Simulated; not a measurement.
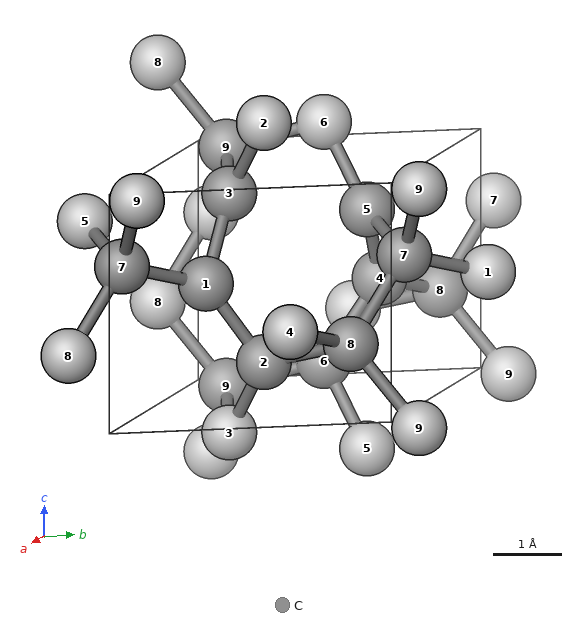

**Figure 1.** The input geometry (ball-and-stick view of the cell of the calculation, seen slightly off an axis; neighbours outside the cell are drawn fainter; atoms are numbered from 1 in the order of the input).

**Single-point calculation, with input and output: C**

The run: single-point calculation of C (P3₂21, 9 atoms in the cell). Method and program: DFT, PBE, plane waves, PAW, spin-polarised.

The structure was made by a generator, so it may or may not be a known phase. Figures and captions count atoms from 1; the log counts them from 0 in places.

### Input
```yaml
crystal:
  lattice:
    - [4.289923406, 0.0, 0.0]
    - [-2.144961703, 3.7151826499, 0.0]
    - [0.0, 0.0, 3.6266998704]
  atoms:
    - { symbol: C, position: [0.722356419, 0.2547732887, 0.5523245429] }
    - { symbol: C, position: [0.7452267113, 0.4675831302, 0.2189912096] }
    - { symbol: C, position: [0.5324168698, 0.277643581, 0.8856578762] }
    - { symbol: C, position: [0.2547732887, 0.722356419, 0.4476754571] }
    - { symbol: C, position: [0.4675831302, 0.7452267113, 0.7810087904] }
    - { symbol: C, position: [0.277643581, 0.5324168698, 0.1143421238] }
    - { symbol: C, position: [0.855899871, 0.0, 0.6666666667] }
    - { symbol: C, position: [0.0, 0.855899871, 0.3333333333] }
    - { symbol: C, position: [0.144100129, 0.144100129, 0.0] }
basis:
  ecutwfc: 420
kpoints:
  mp_grid: { grid: [12, 12, 10] }
hamiltonian:
  xc: pbe
scf:
  occupations: { method: methfessel_paxton, width: 0.3 }
output:
  forces: true
  eigenvalues: true
  stress: true
magnetization:
  spin_polarized: true
```

Run on 1 thread of Arm Neoverse V1, 24 GiB of memory available, shared host.

Launched with:
```bash
dft run input.yaml --threads 1 --pin off --max-ram 2560MiB --backend cpu --events-out ev --progress --plain --runs-dir out
```

### The program's output
```
Engine: dft, aarch64-unknown-linux-gnu
Pseudopotentials: kind: paw
Pseudopotential: C, paw, valence charge 4, recommended cutoff 420 eV (normal), C.paw
Functional definition: PBE
  parameter kappa = 0.804
  parameter beta = 0.06672455060314922
  exchange = pbe_x(kappa = kappa, mu = beta*pi^2/3)
  correlation = pbe_c(beta = beta)
Crystal: 9 atoms, lattice volume = 57.802 Å³
Basis set: ecut = 420 eV, 1135 PW (Γ), exchange–correlation on 60×60×50 points (8 copies of the dense FFT grid, shifted against one another)
Bands: 27, of which v1, the nominal top of the filled ones, is band 18 counted from 1 (17 counted from 0)
Symmetry: 6 space group operations
Space group: P3221 (ITA 154), of the structure as read, at distance tolerance 3.9e-5 Å
k-points: 162 of 1440 (time reversal used)
Non-local potential: C, projectors of the file, l = 0: 2, l = 1: 2, l = 2: 1
PAW form: soft (Blöchl's): semilocal exchange-correlation on the pseudo side does not see the compensation charge
PAW one-centre angular grid: C, 110 points (default); XC on 64 Gauss nodes
Initial density: superposition of atomic densities (chi_scale 0.1, normalization cell)
Initial wavefunctions: pseudopotential atomic-orbital guess
Functional: x = pbe(κ = 0.804, μ = 0.2195149727645171), c = pbe(β = 0.06672455060314922)
SCF iter   1: F=—  HF=-2249.133922 eV  |F-HF|=—  |Δ(HF+E_count)|=         —  Δρ=6.04e-2 (↑6.04e-2 ↓6.04e-2)  dr2=6.23e0  dr2_m=0.00e0  M=0.000 μB ∫|m|=0.000 μB  β_m=0.30  ethr=3.10e-3  ⟨swp⟩=5.5  Hψ=19320  notcnv=0
preconditioner: auto → Kerker (q_TF=auto, 2.521 Å⁻¹)  [metal: Δε(μ)=0.021 eV  Ē_g=14.906 eV  σ=0.300 eV  W_gap=0.06  n_scr=20 (ndim 8)  ℏωp=29.3 eV  f_vac=0.000  D(μ)=1.32/eV (n_scr^D=8)]
spin=Collinear: Kerker preconditioning applied to the charge; magnetization (m = ρ↑ − ρ↓) channel mixes plain (no charge-response kernel on spin).
SCF iter   2: F=—  HF=-2248.329305 eV  |F-HF|=—  |Δ(HF+E_count)|=   8.05e-1  S|Δr|=    0.00e0  Δρ=4.55e-2 (↑4.55e-2 ↓4.55e-2)  dr2=3.69e0  dr2_m=0.00e0  M=0.000 μB ∫|m|=0.000 μB  β_m=0.65  ethr=3.10e-3  ⟨swp⟩=1.0  Hψ=5670  notcnv=0
SCF iter   3: F=—  HF=-2245.112009 eV  |F-HF|=—  |Δ(HF+E_count)|=   2.52e-1  S|Δr|=    2.70e0  Δρ=3.49e-2 (↑3.49e-2 ↓3.14e-2)  dr2=7.31e-2  dr2_m=5.60e-1  M=2.476 μB ∫|m|=2.476 μB  ethr=3.10e-3  ⟨swp⟩=2.0  Hψ=7747  notcnv=0
Mixer restart at iter 3: flushing history
SCF iter   4: F=—  HF=-2246.663260 eV  |F-HF|=—  |Δ(HF+E_count)|=         —  Δρ=2.34e-2 (↑2.26e-2 ↓2.34e-2)  dr2=3.97e-2  dr2_m=2.64e-1  M=0.636 μB ∫|m|=0.652 μB  β_m=0.65  ethr=2.03e-4  ⟨swp⟩=3.6  Hψ=24244  notcnv=0  defer=354
SCF iter   5: F=—  HF=-2246.930852 eV  |F-HF|=—  |Δ(HF+E_count)|=   2.68e-1  S|Δr|=    0.00e0  Δρ=1.31e-2 (↑1.26e-2 ↓1.31e-2)  dr2=1.44e-2  dr2_m=8.30e-2  M=0.330 μB ∫|m|=0.349 μB  β_m=0.82  ethr=1.10e-4  ⟨swp⟩=2.5  Hψ=15662  notcnv=0  defer=364
SCF iter   6: F=—  HF=-2247.053717 eV  |F-HF|=—  |Δ(HF+E_count)|=   1.23e-1  S|Δr|=    0.00e0  Δρ=1.07e-3 (↑1.05e-3 ↓1.07e-3)  dr2=6.30e-4  dr2_m=4.66e-4  M=0.002 μB ∫|m|=0.017 μB  β_m=0.91  ethr=4.01e-5  ⟨swp⟩=2.8  Hψ=14749  notcnv=0  defer=364
Mixer restart at iter 6: flushing history
SCF iter   7: F=—  HF=-2247.054588 eV  |F-HF|=—  |Δ(HF+E_count)|=         —  Δρ=2.10e-4 (↑2.10e-4 ↓2.10e-4)  dr2=1.10e-4  dr2_m=0.00e0  M=0.000 μB ∫|m|=0.000 μB  β_m=0.91  ethr=1.75e-6  ⟨swp⟩=5.5  Hψ=14650  notcnv=0  defer=24
SCF iter   8: F=—  HF=-2247.054645 eV  |F-HF|=—  |Δ(HF+E_count)|=   5.69e-5  S|Δr|=    0.00e0  Δρ=9.34e-5 (↑9.34e-5 ↓9.34e-5)  dr2=2.34e-5  dr2_m=0.00e0  M=0.000 μB ∫|m|=0.000 μB  β_m=0.96  ethr=3.05e-7  ⟨swp⟩=2.2  Hψ=8565  notcnv=0  defer=24
SCF iter   9: F=—  HF=-2247.054663 eV  |F-HF|=—  |Δ(HF+E_count)|=   1.85e-5  S|Δr|=    0.00e0  Δρ=2.82e-5 (↑2.82e-5 ↓2.82e-5)  dr2=1.89e-6  dr2_m=0.00e0  M=0.000 μB ∫|m|=0.000 μB  β_m=0.98  ethr=6.49e-8  ⟨swp⟩=2.0  Hψ=6554  notcnv=0  defer=24
SCF iter  10: F=-2247.054665 eV  HF=-2247.054665 eV  |F-HF|=1.68e-9  |Δ(HF+E_count)|=   1.70e-6  S|Δr|=    0.00e0  Δρ=2.24e-6 (↑2.24e-6 ↓2.24e-6)  dr2=7.56e-9  dr2_m=0.00e0  M=0.000 μB ∫|m|=0.000 μB  ethr=2.78e-10  ⟨swp⟩=9.1  Hψ=26697  notcnv=0
SCF 1 converged in 10 iterations: F = -2247.054665 eV  dr2 = 7.56e-9
  greatest PAW one-centre occupation: 0.658 electrons in one spin orbital (limit 2), on the C atom at site 3 (counted from 0), in its partial waves of l = 0
```

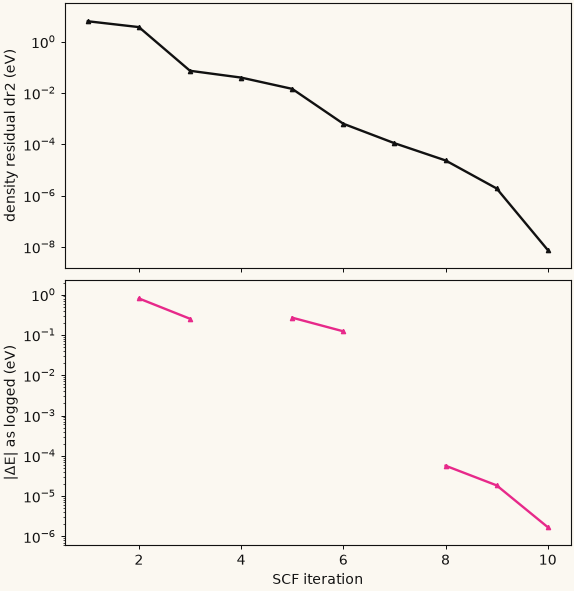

**Figure 2.** Convergence of the self-consistent field: density residual dr2 and size of the energy change against the SCF iteration. The residual falls at every step.

```
this state was not tested for a lower state beside it, because cold or Methfessel-Paxton smearing, or corrected tetrahedra, fill the levels in a way that the test cannot read (fill_not_monotonic; see scf.lower_state_search)
SCF converged after 10 iterations
Magnetization: 0.0000 μB (18.0000 up, 18.0000 down)
Absolute magnetization: 0.0000 μB (∫|ρ↑−ρ↓|)
Spin contamination: 0.0000 ħ² per cell (⟨S²⟩ above its minimum at these occupations)
Per-site moments (μB) at R_I (Å): [(0.0, 0.6139118045591108), (0.0, 0.6139118045591107), (0.0, 0.6139118045591107), (0.0, 0.6139118045591107), (0.0, 0.6139118045591107), (0.0, 0.6139118045591107), (0.0, 0.6284191432191981), (0.0, 0.6284191432191981), (0.0, 0.6284191432191981)]
Free energy (F): -2247.054665 eV
Harris-Foulkes:  -2247.054665 eV  (|F-HF|=1.68e-9)
Internal energy: -2247.059816 eV  (E = F + TS)
E sigma→0 (E₀):  -2247.055953 eV
Entropy (-TS):   0.005151 eV (0.572 meV/atom)
Fermi energy:    11.984714 eV
--- Per-component energies (eV) ---
  E_band       = 97.023524
  E_kinetic    = 810.816467
  E_local      = -686.513309  (includes V_loc(G=0)·N_el)
  E_nonlocal   = 241.557200
  E_hartree    = 162.071283
  E_xc         = -432.045283
  E_vxc        = -535.777318  (∫ρ·V_xc dr)
  E_paw        = -890.846317  (= ΣΔE_a)
  E_vpaw       = -57.202390  (= ΣTr[D̂ρ^β])
  E_aug_tail   = 0.000065  (compensation charges beyond the density's cutoff)
  E_ewald      = -1452.099922
  E_smearing   = 0.005151  (= −TS)
  E_closure    = -0.000000  (closes the sum)
  Σ components = -2247.054665   (vs F -2247.054665, Δ=0.00e0)
--- Forces (eV/Å), atoms counted from 1 ---
  atom   1  C      0.00003541    -0.00061732    -0.00023866
  atom   2  C      0.00051691     0.00033932    -0.00023866
  atom   3  C     -0.00055232     0.00027800    -0.00023866
  atom   4  C     -0.00055232    -0.00027800     0.00023866
  atom   5  C      0.00003541     0.00061732     0.00023866
  atom   6  C      0.00051691    -0.00033932     0.00023866
  atom   7  C      0.00389252     0.00000000     0.00000000
  atom   8  C     -0.00194626     0.00337102    -0.00000000
  atom   9  C     -0.00194626    -0.00337102     0.00000000
  max |Σ_I F_I| component: 3.74e-16 eV/Å
--- Stress (GPa, compression-positive) ---
       -0.055334      -0.000000       0.000000
        0.000000      -0.055334      -0.000000
        0.000000      -0.000000       0.072482
  P = ⅓ Tr σ = -0.0127 GPa (-0.127 kbar)
--- Band table (eV; the first three rows and the last of 324) ---
  k-point 0 ↑: bands = ["-9.3752", "-3.4817", "-3.4817", "-2.9452", "-2.0967", "0.7236", "0.7236", "2.4568", "2.4568", "4.5334", "4.5334", "5.2494", "5.2494", "6.0736", "7.1407", "8.7009", "8.7009", "9.9903", "14.3145", "14.5557", "14.5557", "15.9172", "15.9172", "19.4078", "20.8529", "20.8529", "20.8598"]
  k-point 1 ↑: bands = ["-9.2945", "-4.1420", "-2.9817", "-2.8731", "-2.0197", "0.5987", "0.9181", "1.9008", "3.1631", "3.5199", "4.3708", "5.4372", "5.6999", "6.0029", "7.0381", "8.1094", "9.6067", "10.1372", "14.1776", "14.6194", "14.9843", "15.7831", "16.5309", "19.3880", "20.7752", "20.7901", "20.8546"]
  k-point 2 ↑: bands = ["-9.0538", "-4.9393", "-2.6581", "-2.6182", "-1.7900", "0.4478", "1.2212", "1.4940", "2.6581", "3.6549", "3.8271", "4.9323", "5.3663", "6.5439", "6.9324", "8.2832", "10.5194", "10.5801", "14.2051", "15.2280", "15.3009", "15.9197", "17.6702", "19.3797", "20.6094", "20.6265", "20.8118"]
  k-point 161 ↓: bands = ["-6.0285", "-5.8137", "-5.8137", "-3.0469", "-2.7443", "-2.7443", "2.4995", "3.0215", "3.0215", "4.5731", "4.7076", "4.7076", "7.1585", "7.1585", "8.0196", "10.7081", "10.7081", "12.4149", "12.6165", "13.6083", "13.6083", "18.0280", "18.0280", "18.6127", "19.3532", "19.3532", "20.1514"]
```

### Summary

| quantity | value |
| --- | --- |
| outcome | converged |
| space group (tolerance 0.01 Å) | P3₂21 (154) |
| electrons treated | 36 |
| free energy | −2247.0547 eV |
| Fermi energy | 11.985 eV |
| gap on the k-point mesh | none (metallic) |
| net moment of the cell | 0.00 μB |
| integrated absolute moment | 0.00 μB |
| pressure | −0.01 GPa |
| largest force (length of the vector) | 0.004 eV/Å |
| wall time | 53 s |
| peak memory | 0.59 GiB |

### Notes

Settings chosen away from the usual ones: scf.occupations.method set to methfessel_paxton (from gaussian); scf.occupations.width set to 0.3 (from 0.1); magnetization set to {"spin_polarized": true}. These settings are looser than, or depart from, a standard set-up, so the numbers are not reference values for this system. Warnings of the run: spin is on but no starting moments are given; the state was not tested for a lower one.
